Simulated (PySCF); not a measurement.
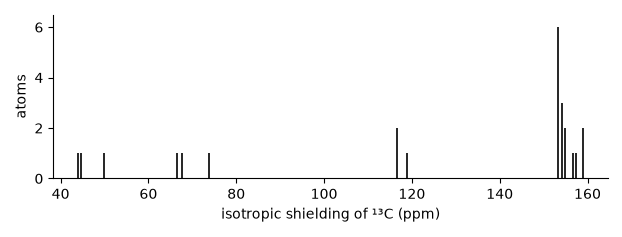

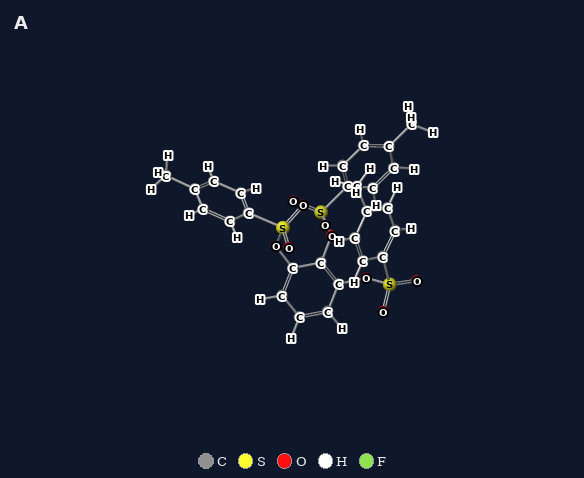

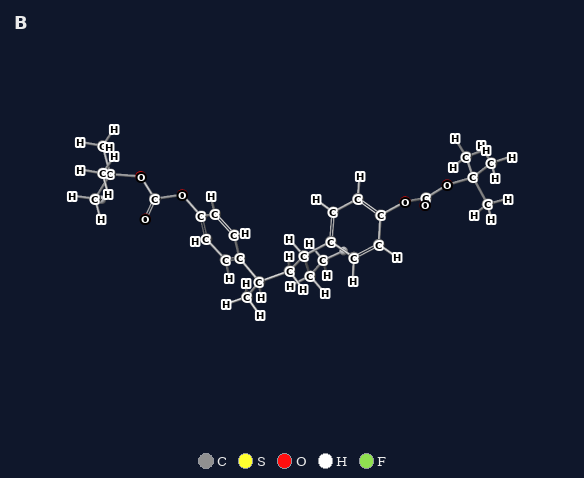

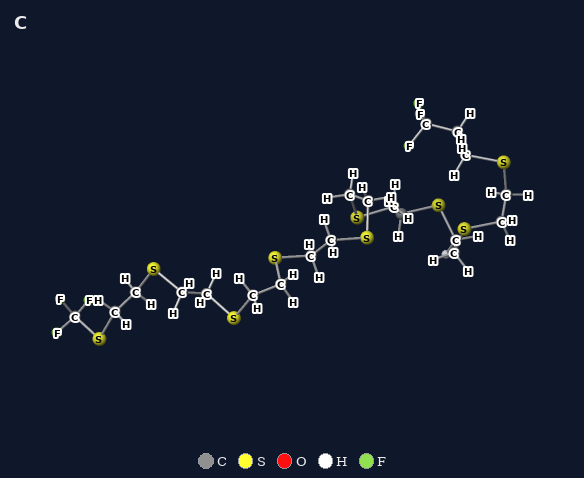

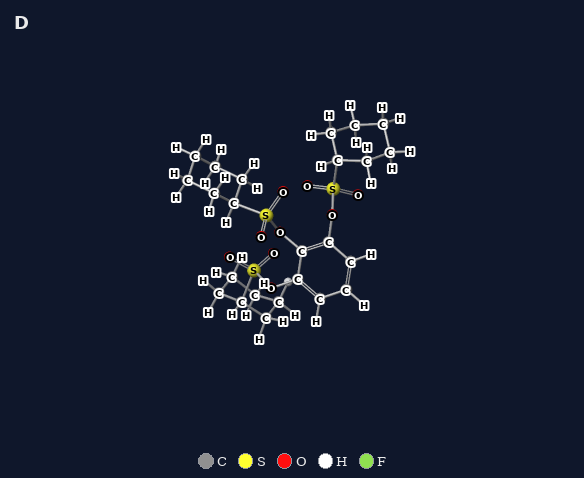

The sticks are computed shieldings of one of the molecules, for one fixed geometry (GFN2-xTB) without averaging over rotations. Low shielding means a high chemical shift. Method: GIAO KT3/pcSseg-1 NMR shielding, non-relativistic, gas phase (PySCF 2.14.0).

### Match the spectrum to a structure.

D, `O=S(=O)(Oc1cccc(OS(=O)(=O)C2CCCCC2)c1OS(=O)(=O)C1CCCCC1)C1CCCCC1`. Its 24 C atoms give lines at 44.1, 44.8, 49.9, 66.4, 67.6, 73.9, 116.5 (2 atoms), 118.9, 153.2 (6 atoms), 154.2 (3 atoms), 154.9 (2 atoms), 156.7, 157.3, 158.9 (2 atoms) ppm.

Time and hardware: 4 timed runs behind this (KT3/pcSseg-1 NMR shielding; inputs of 63 to 72 atoms) took 44 s to 2.4 min of wall time each, on 2 to 4 threads of Arm Neoverse N1 or Intel Xeon 6975P-C. The hosts were shared with other jobs.
